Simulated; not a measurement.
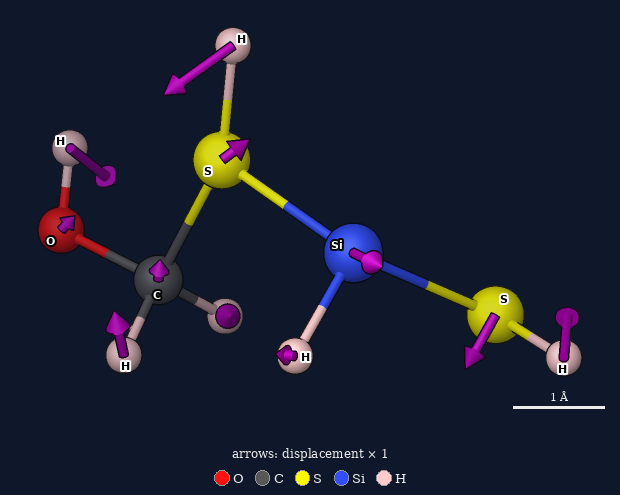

This is a relaxation of CH$_{6}$OS$_{2}$Si. The starting structure is drawn; purple arrows show the displacements, at their true length. The two geometries are superimposed by the best rigid fit.

A ball-and-stick model, seen at a tilt.

The run was meant to prepare an end point of a later path (hydrogen shift) calculation, from a guessed geometry; whether the relaxed structure still is that end point isn't judged here.

Level of theory: RKS B3LYP-D4/def2-SVP. Set-up: no spin polarisation; force threshold 0.02 eV/Å; at most 50 steps.

### Atoms of which element are displaced furthest, and by how much?

Hydrogen: up to 1.10 Å, against 0.72 Å for sulfur.

### What did the optimiser do to the structure, and how much energy did it gain?

After 19 accepted moves (21 points after the start) the energy has fallen by 4.040 eV. The largest force component goes from 4.6 to 0.011 eV/Å. The line search rejected the trial steps at points 17, 20 of the run, counted from 0. The largest move after the best rigid fit is that of an H atom, 1.10 Å. By element the largest moves are H 1.10 Å, S 0.72 Å, Si 0.67 Å, C 0.28 Å, O 0.24 Å. Near-neighbour distances that change, for instance: S–Si 2.073 → 2.625 Å, S–Si 2.107 → 2.212 Å, C–O 1.454 → 1.379 Å, C–S 1.811 → 1.876 Å. Among the angles between lasting bonds that change: C–S–H 157.4° → 97.0°, S–Si–H 109.1° → 85.1°, S–Si–S 112.7° → 91.9°. Among other motions, groups turn about C–O by about 60°.

The B3LYP-D4/def2-SVP relaxation behind this (11 atoms in its input) needed 1.7 min (wall time) on 2 threads of Intel Xeon Platinum 8175M (Skylake/Cascade Lake), with a peak memory of 0.28 GiB. Launch command: `dft run input.yaml --threads 2 --pin off --max-ram 3072MiB --backend cpu --events-out ev --progress --plain --runs-dir out`. The host was shared, and the program was a development build.
